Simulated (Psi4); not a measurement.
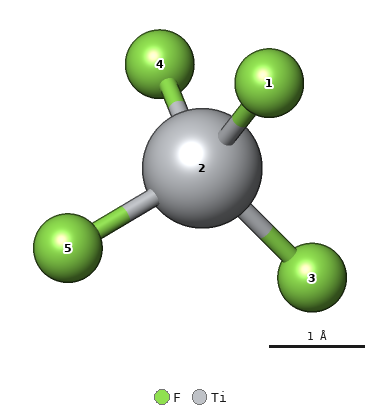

Fig. 1: The input geometry (ball-and-stick view, seen at a tilt; atoms are numbered from 1 in the order of the input). Sticks mark near contacts.

# Run report: TiF₄ (charge +1), energy and gradient calculation

The run: energy and gradient calculation of TiF₄, charge +1, multiplicity 2. Method and program: wB97X/def2-SVP, UKS (Psi4 1.11).

The geometry is that of the parent species in another charge or spin state. The geometry comes from this level: PBE0-D4/def2-TZVP.

Input file (input.inp)
```
memory 2.2 GB

molecule m {
  1 2
  F      0.175050    -0.756690     1.556510
  Ti    -0.000010     0.000040     0.000020
  F     -1.250130     1.207040     0.079520
  F     -0.427660    -1.200750    -1.183680
  F      1.502740     0.750380    -0.452370
  units angstrom
  symmetry c1
  no_reorient
  no_com
}

set reference uks
set puream true
set e_convergence 1e-09
set d_convergence 1e-08
set scf_type pk
set dft_radial_points 99
set dft_spherical_points 590
set maxiter 100

E, wfn = gradient('wb97x/def2-SVP', return_wfn=True)
print_variables()
```

Run as:
```bash
psi4 -n 1 input.inp input.out
```

The program's output
```
Psi4 1.11 release

gradient() will perform analytic gradient computation.

   => Loading Basis Set <=

    Name: DEF2-SVP
    Role: ORBITAL
    Keyword: BASIS

         ---------------------------------------------------------
                                   SCF
                              UKS Reference
                        1 Threads,   2098 MiB Core
         ---------------------------------------------------------

  ==> Geometry <==

    Molecular point group: c1
    Full point group: C1

    Geometry (in Angstrom), charge = 1, multiplicity = 2:

       Center              X                  Y                   Z               Mass
    ------------   -----------------  -----------------  -----------------  -----------------
         F            0.175050000000    -0.756690000000     1.556510000000    18.998403162730
         TI          -0.000010000000     0.000040000000     0.000020000000    47.947941980000
         F           -1.250130000000     1.207040000000     0.079520000000    18.998403162730
         F           -0.427660000000    -1.200750000000    -1.183680000000    18.998403162730
         F            1.502740000000     0.750380000000    -0.452370000000    18.998403162730

  Running in c1 symmetry.

  Rotational constants: A =      0.10997  B =      0.10996  C =      0.10996 [cm^-1]
  Rotational constants: A =   3296.91328  B =   3296.57863  C =   3296.41101 [MHz]
  Nuclear repulsion =  331.469148447918315

  Charge       = 1
  Multiplicity = 2
  Electrons    = 57
  Nalpha       = 29
  Nbeta        = 28

  ==> Algorithm <==

  SCF Algorithm Type is PK.
  DIIS enabled.
  MOM disabled.
  Fractional occupation disabled.
  Guess Type is SAD.
  Energy threshold   = 1.00e-09
  Density threshold  = 1.00e-08
  Integral threshold = 1.00e-12

  ==> Primary Basis <==

  Basis Set: DEF2-SVP
    Blend: DEF2-SVP
    Number of shells: 35
    Number of basis functions: 87
    Number of Cartesian functions: 96
    Spherical Harmonics?: true
    Max angular momentum: 3

  ==> DFT Potential <==

   => LibXC <=

    Version 7.1.2

   => Composite Functional: WB97X <=

    wB97X Hyb-GGA Exchange-Correlation Functional

    Deriv               =              1
    GGA                 =           TRUE
    Meta                =          FALSE

    Exchange Hybrid     =           TRUE
    MP2 Hybrid          =          FALSE

   => Exchange-Correlation Functionals <=

    1.0000   wB97X range-separated functional

   => Exact (HF) Exchange <=

    0.8423            HF,LR [omega = 0.3000]
    0.1577               HF

   => LibXC Density Thresholds  <==

    XC_HYB_GGA_XC_WB97X:  1.00E-14

   => Molecular Quadrature <=

    Radial Scheme          =       TREUTLER
    Pruning Scheme         =           NONE
    Nuclear Scheme         =       TREUTLER

    Blocking Scheme        =         OCTREE
    BS radius alpha        =              1
    Pruning alpha          =              1
    Radial Points          =             99
    Spherical Points       =            590
    Total Points           =         283461
    Total Blocks           =           2164
    Max Points             =            256
    Max Functions          =             84
    Weights Tolerance      =       1.00E-15

  ==> Integral Setup <==

  Using in-core PK algorithm.
   Calculation information:
      Number of atoms:                   5
      Number of AO shells:              35
      Number of primitives:             77
      Number of atomic orbitals:        96
      Number of basis functions:        87

      Integral cutoff                 1.00e-12
      Number of threads:                 1

  Performing in-core PK
  Using 21986118 doubles for integral storage.
  We computed 163575 shell quartets total.
  Whereas there are 198765 unique shell quartets.

  Computing range-separated integrals for PK
  We computed 163575 wK shell quartets total.
  Whereas there are 198765 wK unique shell quartets.

  ==> DiskJK: Disk-Based J/K Matrices <==

    J tasked:                  Yes
    K tasked:                  Yes
    wK tasked:                 Yes
    Omega:               3.000E-01
    Memory [MiB]:             1092
    Schwarz Cutoff:          1E-12

  Cached 100.0% of DFT collocation blocks in 0.470 [GiB].

  Minimum eigenvalue in the overlap matrix is 3.3963304634E-02.
  Reciprocal condition number of the overlap matrix is 1.1006535529E-02.
    Using symmetric orthogonalization.

  ==> Pre-Iterations <==

  SCF Guess: Superposition of Atomic Densities via on-the-fly atomic UHF (no occupation information).

   -------------------------
    Irrep   Nso     Nmo
   -------------------------
     A         87      87
   -------------------------
    Total      87      87
   -------------------------

  ==> Iterations <==

                        Total Energy        Delta E     RMS |[F,P]|

   @UKS iter SAD: -1246.89469972149891   -1.24689e+03   0.00000e+00
   @UKS iter   1: -1247.64059878865646   -7.45899e-01   1.01641e-02 ADIIS/DIIS
   @UKS iter   2: -1240.26431596948942    7.37628e+00   5.99201e-02 ADIIS/DIIS
   @UKS iter   3: -1247.69169002165268   -7.42737e+00   1.19754e-02 ADIIS/DIIS
   @UKS iter   4: -1248.02441621721619   -3.32726e-01   2.61873e-03 ADIIS/DIIS
   @UKS iter   5: -1248.03836002104413   -1.39438e-02   1.23920e-03 ADIIS/DIIS
   @UKS iter   6: -1248.04233806702541   -3.97805e-03   4.48058e-04 ADIIS/DIIS
   @UKS iter   7: -1248.04295510695488   -6.17040e-04   1.27903e-04 ADIIS/DIIS
   @UKS iter   8: -1248.04308063264011   -1.25526e-04   8.01531e-05 DIIS
   @UKS iter   9: -1248.04314620861828   -6.55760e-05   5.37708e-05 DIIS
[... 59 lines of further cycles ...]
   @UKS iter  69: -1248.04336067776580   -1.41199e-10   7.44330e-08 DIIS
   @UKS iter  70: -1248.04336067773784    2.79670e-11   7.41958e-08 DIIS
   @UKS iter  71: -1248.04336067435884    3.37900e-09   6.20745e-08 DIIS
   @UKS iter  72: -1248.04336067124427    3.11456e-09   4.92880e-08 DIIS
   @UKS iter  73: -1248.04336067041868    8.25594e-10   3.43355e-08 DIIS
   @UKS iter  74: -1248.04336067004988    3.68800e-10   2.65643e-08 DIIS
   @UKS iter  75: -1248.04336067002100    2.88765e-11   1.70627e-08 DIIS
   @UKS iter  76: -1248.04336066998030    4.06999e-11   1.40159e-08 DIIS
   @UKS iter  77: -1248.04336066999235   -1.20508e-11   1.10537e-08 DIIS
   @UKS iter  78: -1248.04336066999349   -1.13687e-12   8.00241e-09 DIIS
  Energy and wave function converged.

  ==> Post-Iterations <==

   Electrons on quadrature grid:
      Nalpha   =   28.9999998543 ; deviation = -1.457e-07
      Nbeta    =   27.9999991971 ; deviation = -8.029e-07
      Ntotal   =   56.9999990514 ; deviation = -9.486e-07

   @Spin Contamination Metric:   3.111115520E-02
   @S^2 Expected:                7.500000000E-01
   @S^2 Observed:                7.811111552E-01
   @S   Expected:                5.000000000E-01
   @S   Observed:                5.000000000E-01

    Orbital Energies [Eh]
    ---------------------

    Alpha Occupied:

       1A   -179.253278     2A    -25.134252     3A    -25.134232
       4A    -25.039541     5A    -25.039521     6A    -20.439811
       7A    -17.159319     8A    -17.158790     9A    -17.158759
      10A     -2.928138    11A     -2.049850    12A     -2.044816
      13A     -2.041417    14A     -1.630056    15A     -1.620166
      16A     -1.536980    17A     -1.529876    18A     -0.957348
      19A     -0.936791    20A     -0.920467    21A     -0.918544
      22A     -0.910370    23A     -0.906459    24A     -0.849712
      25A     -0.845846    26A     -0.825976    27A     -0.825043
      28A     -0.823276    29A     -0.799311

    Alpha Virtual:

      30A     -0.312664    31A     -0.310334    32A     -0.267871
      33A     -0.264579    34A     -0.261858    35A     -0.131852
      36A     -0.000496    37A      0.018745    38A      0.023118
      39A      0.026385    40A      0.427945    41A      0.431244
      42A      0.432165    43A      0.432639    44A      0.433171
      45A      0.912130    46A      0.928798    47A      0.953063
      48A      0.965723    49A      0.975003    50A      0.978433
      51A      0.994562    52A      1.078488    53A      1.091383
      54A      1.100708    55A      1.189329    56A      1.189766
      57A      1.310234    58A      1.323388    59A      1.330077
      60A      1.396939    61A      1.398430    62A      1.426270
      63A      1.453832    64A      1.477224    65A      1.488617
      66A      1.495675    67A      1.607492    68A      2.783152
      69A      2.789590    70A      2.802867    71A      2.814104
      72A      2.836106    73A      2.844999    74A      2.879529
      75A      2.880709    76A      2.903688    77A      2.913476
      78A      2.925656    79A      3.029552    80A      3.052362
      81A      3.057040    82A      3.078803    83A      3.090659
      84A      3.125710    85A      3.125947    86A      3.128232
      87A      3.148262

    Beta Occupied:

       1A   -179.253369     2A    -25.122477     3A    -25.122444
       4A    -25.037029     5A    -25.037011     6A    -20.441040
       7A    -17.160665     8A    -17.159972     9A    -17.159472
      10A     -2.932878    11A     -2.054889    12A     -2.049961
      13A     -2.044500    14A     -1.590085    15A     -1.578551
      16A     -1.528225    17A     -1.521903    18A     -0.913641
      19A     -0.905183    20A     -0.894513    21A     -0.892572
      22A     -0.846879    23A     -0.841967    24A     -0.840088
      25A     -0.801340    26A     -0.800717    27A     -0.797191
      28A     -0.795236

    Beta Virtual:

      29A     -0.584240    30A     -0.311155    31A     -0.308975
      32A     -0.265613    33A     -0.262815    34A     -0.262676
      35A     -0.130748    36A      0.000732    37A      0.026753
      38A      0.029241    39A      0.030265    40A      0.433598
      41A      0.433811    42A      0.435486    43A      0.436418
      44A      0.436566    45A      0.918571    46A      0.955595
      47A      0.967920    48A      0.973900    49A      0.979666
      50A      0.982306    51A      0.995963    52A      1.101049
      53A      1.103699    54A      1.105232    55A      1.197046
      56A      1.201285    57A      1.314518    58A      1.323431
      59A      1.329285    60A      1.408197    61A      1.410126
      62A      1.428026    63A      1.459564    64A      1.482618
      65A      1.492283    66A      1.496897    67A      1.609255
      68A      2.831032    69A      2.836459    70A      2.844974
      71A      2.846755    72A      2.851884    73A      2.860926
      74A      2.885051    75A      2.888034    76A      2.917342
      77A      2.926950    78A      2.935045    79A      3.063902
      80A      3.066879    81A      3.087197    82A      3.089881
      83A      3.098022    84A      3.129255    85A      3.135517
      86A      3.136492    87A      3.150020

    Final Occupation by Irrep:
              A
    DOCC [    28 ]
    SOCC [     1 ]
    NA   [    29 ]
    NB   [    28 ]

  @UKS Final Energy: -1248.04336066999349

   => Energetics <=

    Nuclear Repulsion Energy =            331.4691484479183146
    One-Electron Energy =               -2362.8425788567878953
    Two-Electron Energy =                 846.1475343217422278
    DFT Exchange-Correlation Energy =     -62.8174645828661582
    Empirical Dispersion Energy =           0.0000000000000000
    VV10 Nonlocal Energy =                  0.0000000000000000
    Total Energy =                      -1248.0433606699934899

  UHF NO Occupations:
  HONO-2 :   27  A 1.9988921
  HONO-1 :   28  A 1.9868572
  HONO-0 :   29  A 1.0000000
  LUNO+0 :   30  A 0.0131428
  LUNO+1 :   31  A 0.0011079
  LUNO+2 :   32  A 0.0008546
  LUNO+3 :   33  A 0.0001241

Computation Completed

Properties will be evaluated at   0.000000,   0.000000,   0.000000 [a0]

Properties computed using the SCF density matrix

 Multipole Moments:

 ------------------------------------------------------------------------------------
     Multipole            Electronic (a.u.)      Nuclear  (a.u.)        Total (a.u.)
 ------------------------------------------------------------------------------------

 L = 1.  Multiply by 2.5417464519 to convert [e a0] to [Debye]
 Dipole X            :         -0.5356192           -0.0004157           -0.5360349
 Dipole Y            :          0.0008087            0.0013228            0.0021316
 Dipole Z            :         -0.3532360            0.0004913           -0.3527446
 Magnitude           :                                                    0.6416906

 ------------------------------------------------------------------------------------

	total time  =        101 seconds =       1.68 minutes

         ------------------------------------------------------------
                                   SCF GRAD
         ------------------------------------------------------------

  ==> Geometry <==

    Molecular point group: c1
    Full point group: C1

    Geometry (in Angstrom), charge = 1, multiplicity = 2:

       Center              X                  Y                   Z               Mass
    ------------   -----------------  -----------------  -----------------  -----------------
         F            0.175050000000    -0.756690000000     1.556510000000    18.998403162730
         TI          -0.000010000000     0.000040000000     0.000020000000    47.947941980000
         F           -1.250130000000     1.207040000000     0.079520000000    18.998403162730
         F           -0.427660000000    -1.200750000000    -1.183680000000    18.998403162730
         F            1.502740000000     0.750380000000    -0.452370000000    18.998403162730

  Nuclear repulsion =  331.469148447918315

  ==> Basis Set <==

  Basis Set: DEF2-SVP
    Blend: DEF2-SVP
    Number of shells: 35
    Number of basis functions: 87
    Number of Cartesian functions: 96
    Spherical Harmonics?: true
    Max angular momentum: 3

  ==> DirectJKGrad: Integral-Direct SCF Gradients <==

    Gradient:                    1
    J tasked:                  Yes
    K tasked:                  Yes
    wK tasked:                 Yes
    Omega:               3.000E-01
    Integrals threads:           1
    Schwarz Cutoff:          1E-12

  ==> DFT Potential <==

   => LibXC <=

    Version 7.1.2

   => Composite Functional: WB97X <=

    wB97X Hyb-GGA Exchange-Correlation Functional

    Deriv               =              1
    GGA                 =           TRUE
    Meta                =          FALSE

    Exchange Hybrid     =           TRUE
    MP2 Hybrid          =          FALSE

   => Exchange-Correlation Functionals <=

    1.0000   wB97X range-separated functional

   => Exact (HF) Exchange <=

    0.8423            HF,LR [omega = 0.3000]
    0.1577               HF

   => LibXC Density Thresholds  <==

    XC_HYB_GGA_XC_WB97X:  1.00E-14

   => Molecular Quadrature <=

    Radial Scheme          =       TREUTLER
    Pruning Scheme         =           NONE
    Nuclear Scheme         =       TREUTLER

    Blocking Scheme        =         OCTREE
    BS radius alpha        =              1
    Pruning alpha          =              1
    Radial Points          =             99
    Spherical Points       =            590
    Total Points           =         283461
    Total Blocks           =           2164
    Max Points             =            256
    Max Functions          =             84
    Weights Tolerance      =       1.00E-15

  -Total Gradient:
     Atom            X                  Y                   Z
    ------   -----------------  -----------------  -----------------
       1        0.005616137552    -0.013185315385     0.028871725848
       2       -0.075611377122     0.000296056087    -0.049752835450
       3        0.027732315477    -0.020633507029     0.002843730771
       4        0.013767794374     0.020490550845     0.024508094408
       5        0.028668879307     0.013116043319    -0.006141773754

	total time  =         14 seconds =       0.23 minutes

  Variable Map:
  ----------------------------------------------------------------------------
  "CURRENT ENERGY"              =>   -1248.043360669993
  "CURRENT REFERENCE ENERGY"    =>   -1248.043360669993
  "DD SOLVATION ENERGY"         =>       0.000000000000
  "DFT FUNCTIONAL TOTAL ENERGY" =>   -1248.043360669993
  "DFT TOTAL ENERGY"            =>   -1248.043360669993
  "DFT VV10 ENERGY"             =>       0.000000000000
  "DFT XC ENERGY"               =>     -62.817464582866
  "GRID ELECTRONS ALPHA"        =>      28.999999854287
  "GRID ELECTRONS BETA"         =>      27.999999197072
  "GRID ELECTRONS TOTAL"        =>      56.999999051359
  "NUCLEAR REPULSION ENERGY"    =>     331.469148447918
  "ONE-ELECTRON ENERGY"         =>   -2362.842578856788
  "PCM POLARIZATION ENERGY"     =>       0.000000000000
  "PE ENERGY"                   =>       0.000000000000
  "SCF ITERATION ENERGY"        =>   -1248.043360669993
  "SCF ITERATIONS"              =>      78.000000000000
  "SCF TOTAL ENERGY"            =>   -1248.043360669993
  "TWO-ELECTRON ENERGY"         =>     846.147534321742
  "XC GRID RADIAL POINTS"       =>      99.000000000000
  "XC GRID SPHERICAL POINTS"    =>     590.000000000000
  "XC GRID TOTAL POINTS"        =>  283461.000000000000

  Array Variable Map:
  ----------------------------------------------------------------------------
  "CURRENT DIPOLE"              =>      -0.536034941732 ... -0.352744621690 1 by 3
  "CURRENT GRADIENT"            =>       0.005616137552 ... -0.006141773754 5 by 3
  "DFT TOTAL GRADIENT"          =>       0.005616137552 ... -0.006141773754 5 by 3
  "SCF DIPOLE"                  =>      -0.536034941732 ... -0.352744621690 1 by 3
  "SCF TOTAL ENERGIES"          =>   -1246.894699721499 ... -1248.043360669993 1 by 79
  "SCF TOTAL GRADIENT"          =>       0.005616137552 ... -0.006141773754 5 by 3

    Psi4 run time: 0:01:55.09
```

Summary

```json
{"quantity": "outcome", "value": "converged"}
{"quantity": "total energy", "value": "−1248.043361 hartree"}
{"quantity": "basis functions", "value": "87"}
{"quantity": "largest force", "value": "4.654 eV/Å"}
{"quantity": "⟨S²⟩", "value": "0.781"}
{"quantity": "hardware", "value": "1 thread of Intel Xeon @ 2.50GHz (Skylake/Cascade Lake), 176 GiB of memory available, shared host"}
{"quantity": "wall time", "value": "2 min"}
{"quantity": "peak memory", "value": "0.89 GiB"}
```
